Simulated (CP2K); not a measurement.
**C2H4Cl2 (1,1-dichloroethane), step by step**

Wanted: a structure relaxation (GFN1-xTB), then a short trajectory (GFN1-xTB) of C2H4Cl2 (1,1-dichloroethane). 

The calculation is run with CP2K 2026.2.

4 further runs of the same task are left out: 4 set aside as unsound or not needed.

## Step 1: Starting point

C2H4Cl2 has 8 atoms, charge 0, and is taken as a singlet. As SMILES, `CC(Cl)Cl`. Geometry: relaxed at GFN2-xTB. The run starts from this shape.

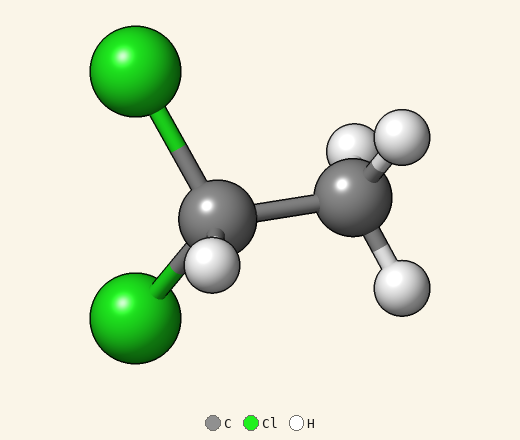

Viewed from a chosen angle; carbon grey, chlorine green, hydrogen white.

## Step 2: A structure relaxation at GFN1-xTB (run 1)

Contents of job.inp:

```
&GLOBAL
 PROJECT job
 RUN_TYPE GEO_OPT
 PRINT_LEVEL LOW
&END GLOBAL

&FORCE_EVAL
 METHOD Quickstep
 &DFT
  &QS
   METHOD XTB
   EPS_DEFAULT 1.0E-10
   &XTB
    GFN_TYPE 1
    CHECK_ATOMIC_CHARGES F
   &END XTB
  &END QS
  &POISSON
   PERIODIC NONE
   POISSON_SOLVER ANALYTIC
  &END POISSON
  ! self-consistent field
  &SCF
   SCF_GUESS ATOMIC
   EPS_SCF 1.0E-06
   MAX_SCF 100
   ADDED_MOS 2
   &DIAGONALIZATION
    ALGORITHM STANDARD
   &END DIAGONALIZATION
   &MIXING
    METHOD BROYDEN_MIXING
    ALPHA 0.4
    NBUFFER 8
   &END MIXING
   &SMEAR ON
    METHOD FERMI_DIRAC
    ELECTRONIC_TEMPERATURE [K] 300
   &END SMEAR
  &END SCF
  &PRINT
   &MOMENTS
    PERIODIC F
    REFERENCE COM
    MAX_MOMENT 1
   &END MOMENTS
   &MULLIKEN OFF
   &END MULLIKEN
   &HIRSHFELD OFF
   &END HIRSHFELD
  &END PRINT
 &END DFT
 &SUBSYS
  &CELL
   ABC 10.8 11.2 10.2
   PERIODIC NONE
  &END CELL
  &COORD
   C      0.213630     0.801130    -0.000250
   C     -0.187500    -0.647410     0.144400
   Cl     1.100200    -1.717920    -0.466990
   Cl    -1.689720    -0.973430    -0.759250
   H      0.389050     1.044470    -1.045330
   H     -0.578890     1.439790     0.382640
   H      1.125570     0.986440     0.563240
   H     -0.372340    -0.933060     1.181530
  &END COORD
  &TOPOLOGY
   &CENTER_COORDINATES
   &END CENTER_COORDINATES
  &END TOPOLOGY
 &END SUBSYS
&END FORCE_EVAL

&MOTION
 &GEO_OPT
  OPTIMIZER BFGS
  MAX_ITER 100
  MAX_FORCE 4.5E-04
  RMS_FORCE 3.0E-04
 &END GEO_OPT
 ! extra output
 &PRINT
  &TRAJECTORY
   &EACH
    GEO_OPT 1
   &END EACH
  &END TRAJECTORY
  &FORCES ON
   &EACH
    GEO_OPT 1
   &END EACH
  &END FORCES
  &RESTART OFF
  &END RESTART
  &RESTART_HISTORY OFF
  &END RESTART_HISTORY
 &END PRINT
&END MOTION
```

Started as:

```bash
OMP_NUM_THREADS=1 cp2k.psmp -i job.inp -o job.out
```

Standard output:

```text
CP2K| version string:                                       CP2K version 2026.2
[...]
 GLOBAL| Method name                                                        CP2K
[...]
 GLOBAL| Run type                                                        GEO_OPT
[...]
                             - Atoms:                                          8
[...]
                             - Spherical basis functions:                     34
[...]
 Number of electrons:                                                         26
[...]
     1 NoMix/Diag. 0.40E+00    0.0     0.40733428       -14.8580335862 -1.49E+01
[...]
  *** SCF run converged in    22 steps ***
[...]
 ENERGY| Total FORCE_EVAL ( QS ) energy [hartree]            -14.888479069216848
[...]
 OPT| Step number                                                              0
[...]
 OPT| Total energy [hartree]                                      -14.8884790692
[...]
 OPT| Step number                                                              3
[...]
 OPT| Total energy [hartree]                                      -14.8886730646
[...]
 OPT| Step number                                                              4
[...]
 OPT| Total energy [hartree]                                      -14.8886739244
[...]
 ***                    GEOMETRY OPTIMIZATION COMPLETED                      ***
[...]
    13 Broy./Diag. 0.40E+00    0.0     0.00000041       -14.8886739974 -1.12E-06
  *** SCF run converged in    13 steps ***
[...]
  Fermi energy:                                                -0.25764659838390
[...]
 TB_DIPOLE| Moment [Debye]          0.25137399       1.38173768       1.12013607
 TB_DIPOLE| Derivative [a.u.]       0.00000000       0.00000000       0.00000000
 ENERGY| Total FORCE_EVAL ( QS ) energy [hartree]            -14.888673997431027
[...]
```

Wall time 0.68 s (1 thread of Arm Neoverse N1, shared host); peak memory 0.15 GiB.

The path in brief:

```
step  energy from the first frame kept (eV)  largest force (eV/Å)
   1                                 0.0000                0.1355
   2                                -0.0012                0.0522
   3                                -0.0013                0.0127
   4                                -0.0014                0.0036
   5                                -0.0014                0.0036
```

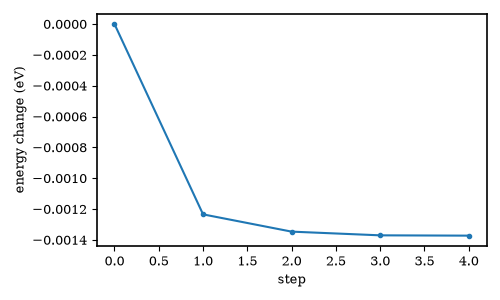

Energy along the run.

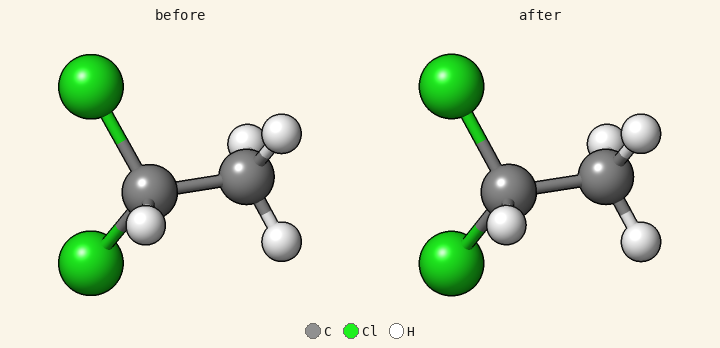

Before and after, at one scale.

After the run. Bond lengths: C1–C2 1.513 Å, C2–Cl3 1.773 Å, C2–Cl4 1.773 Å, C1–H5 1.089 Å, C1–H6 1.090 Å, C1–H7 1.090 Å, C2–H8 1.092 Å. Some angles: C1–C2–Cl3 110.2°, C1–C2–Cl4 110.2°, Cl3–C2–Cl4 110.4°, C1–C2–H8 111.2°, Cl3–C2–H8 107.5°, Cl4–C2–H8 107.5°, C2–C1–H5 110.2°, C2–C1–H6 109.7°, C2–C1–H7 109.7°, H5–C1–H6 109.0°.

## Step 3: Molecular dynamics at GFN1-xTB (NVT dynamics, thermostat NOSE) (run 2)

Contents of molecule.inp:

```
&global
   project_name molecule
   run_type MD
   print_level LOW
   seed 9964
&end global

&motion
   &md
      ensemble NVT
      steps 80
      timestep 0.25
      temperature 300
      &thermostat
         type NOSE
         region GLOBAL
         &nose
            length 3
            timecon [fs] 50
         &end nose
      &end thermostat
   &end md
   &print
      &trajectory
         &each
            md 1
         &end each
      &end trajectory
      &forces ON
         &each
            md 1
         &end each
      &end forces
      &restart OFF
      &end restart
      &restart_history OFF
      &end restart_history
   &end print
&end motion

&force_eval
   method QUICKSTEP
   &dft
      ! Quickstep
      &qs
         method XTB
         eps_default 1.0E-10
         &xtb
            gfn_type 1
            check_atomic_charges F
         &end xtb
      &end qs
      &poisson
         periodic NONE
         poisson_solver ANALYTIC
      &end poisson
      ! SCF settings
      &scf
         scf_guess ATOMIC
         eps_scf 1.0E-06
         max_scf 100
         added_mos 2
         &diagonalization
            algorithm STANDARD
         &end diagonalization
         &mixing
            method BROYDEN_MIXING
            alpha 0.4
            nbuffer 8
         &end mixing
         &smear ON
            method FERMI_DIRAC
            electronic_temperature [K] 300
         &end smear
      &end scf
      &print
         &moments
            periodic F
            reference COM
            max_moment 1
         &end moments
         &mulliken OFF
         &end mulliken
         &hirshfeld OFF
         &end hirshfeld
      &end print
   &end dft
   ! atoms, cell and kinds
   &subsys
      ! vacuum box
      &cell
         abc 10.8 11.1 10.2
         periodic NONE
      &end cell
      &coord
         C      5.894150     6.534182     5.031474
         C      5.492671     5.081822     5.167680
         Cl     6.789107     4.030516     4.569371
         Cl     3.990467     4.776921     4.276279
         H      6.070040     6.778915     3.985243
         H      5.099737     7.173229     5.416388
         H      6.807291     6.718310     5.597061
         H      5.313137     4.818632     6.211696
      &end coord
      &topology
         &center_coordinates
         &end center_coordinates
      &end topology
   &end subsys
&end force_eval
```

Started as:

```bash
OMP_NUM_THREADS=1 cp2k.psmp -i molecule.inp > molecule.out 2>&1
```

Standard output:

```text
CP2K| version string:                                       CP2K version 2026.2
[...]
 GLOBAL| Method name                                                        CP2K
[...]
 GLOBAL| Run type                                                             MD
[...]
                             - Atoms:                                          8
[...]
                             - Spherical basis functions:                     34
[...]
 Number of electrons:                                                         26
[...]
     1 NoMix/Diag. 0.40E+00    0.0     0.39219748       -14.8590409407 -1.49E+01
[...]
  *** SCF run converged in    22 steps ***
[...]
 ENERGY| Total FORCE_EVAL ( QS ) energy [hartree]            -14.888673951319037
[...]
 MD| Step number                                                               1
[...]
    11 Broy./Diag. 0.40E+00    0.0     0.00000094       -14.8818843527 -1.05E-06
  *** SCF run converged in    11 steps ***
[...]
  Fermi energy:                                                -0.26393149822255
[...]
 TB_DIPOLE| Moment [Debye]          0.29485920       1.50721771       1.11469552
 TB_DIPOLE| Derivative [a.u.]      -0.00000424       0.00003661      -0.00001183
 ENERGY| Total FORCE_EVAL ( QS ) energy [hartree]            -14.881883946268429
[...]
 MD| Temperature [K]                             105.732641           196.551728
[...]
```

Run time: 3.3 s. Hardware: 1 thread of Arm Neoverse N1, shared host; peak memory 0.15 GiB.

The path in brief:

```
step  potential energy change (eV)  largest force (eV/Å)  temperature (K)
   0                        0.0000                0.0036              300
   4                        0.0091                0.7724              291
   8                        0.0303                1.3606              266
  12                        0.0514                1.6400              242
  16                        0.0672                1.6366              224
  20                        0.0808                1.4981              208
  24                        0.0954                1.4431              191
  28                        0.1070                1.4569              178
  32                        0.1082                1.4213              179
  36                        0.0969                1.3416              195
  40                        0.0816                1.2282              217
  44                        0.0749                1.0994              228
  48                        0.0819                1.0643              222
  52                        0.0958                1.2586              207
  56                        0.1076                1.1633              194
  60                        0.1175                0.9996              184
  64                        0.1317                1.2095              167
  68                        0.1528                1.7183              142
  72                        0.1745                2.1748              116
  76                        0.1866                2.3868              102
  80                        0.1848                2.2895              106
```

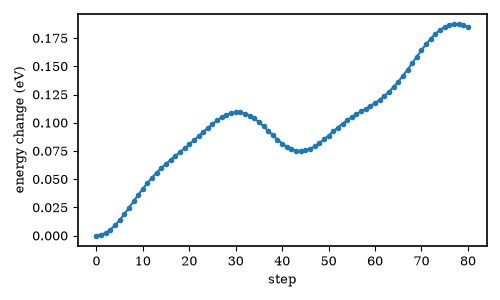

Energy along the run.

## Step 4: What came out

```
                                                  quantity         value
                  run 1, GFN1-xTB: total energy at the end  -14.88867 Eh
run 1, GFN1-xTB: dipole moment (from atomic charges alone)        1.80 D
                        run 1, GFN1-xTB: dispersion energy  -7.23 kJ/mol
       run 2, GFN1-xTB: potential energy of the last frame  -14.88188 Eh
```

In words: The dipole (run 1, GFN1-xTB) comes from point charges on the atoms alone, without atomic dipoles, so it is partial. The optimisation (run 1, GFN1-xTB) took 4 steps and changed the energy by -0.005 eV. The run spans only 20 fs, so it is not equilibrated: the temperature averages 172 K over its second half, against 300 K at the start, as kinetic energy flows into the vibrations of a start near a minimum.
